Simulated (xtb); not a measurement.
## C3H9FGe: geometry relaxation (part 3 of 3)

C3H9FGe, SMILES FCC[CH2][GeH3]; GFN2-xTB (xtb 6.7.1). The geometry comes from this level: GFN2-xTB.

Geometry of the input (Å):
```
F  -1.4385  1.5917  2.2820
C  -1.2061  1.3916  0.9420
C  -0.2337  0.2387  0.7394
C  0.0387  -0.0060  -0.7390
Ge 1.3007  -1.4994  -1.0136
H  -0.8038  2.3320  0.5497
H  -2.1786  1.1842  0.4824
H  -0.6543  -0.6599  1.1976
H  0.6989  0.4704  1.2603
H  0.4466  0.8989  -1.1939
H  -0.8978  -0.2242  -1.2563
H  0.7584  -2.7659  -0.4380
H  2.6074  -1.2217  -0.3462
H  1.5622  -1.7304  -2.4663
```

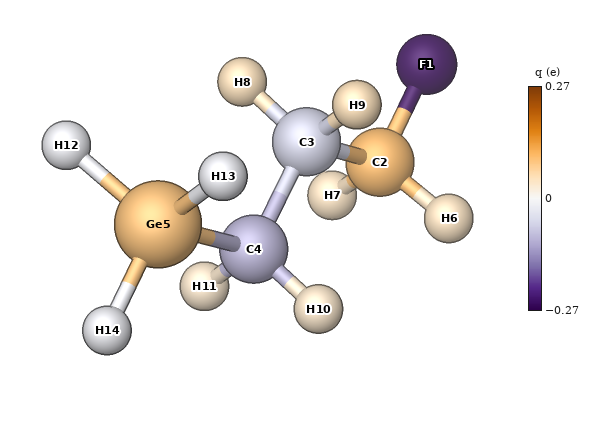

Mulliken charges, as the colour of each atom (ball-and-stick view, seen at a tilt; atoms are numbered from 1 in the order of the input). By element: F −0.26, C −0.10 to +0.11, Ge +0.09 and H −0.02 to +0.05 e.

Results in brief:

- outcome: converged
- electrons treated: 32
- total energy: −17.656033 hartree
- dispersion energy: −0.007240 hartree
- basis functions: 35
- HOMO: −11.53 eV
- LUMO: −3.38 eV
- dipole moment: 2.08 D
- peak memory: 0.071 GiB

Cost: the xtb run behind this (14 atoms in its input) took 0.44 s on one thread of Intel Xeon at 2.5 GHz (Skylake/Cascade Lake). Launch command: `xtb coord -I xcontrol --gfn2 --opt vtight --parallel 1 > xtb.out 2> xtb.err`. The host was shared, so the time is rough.
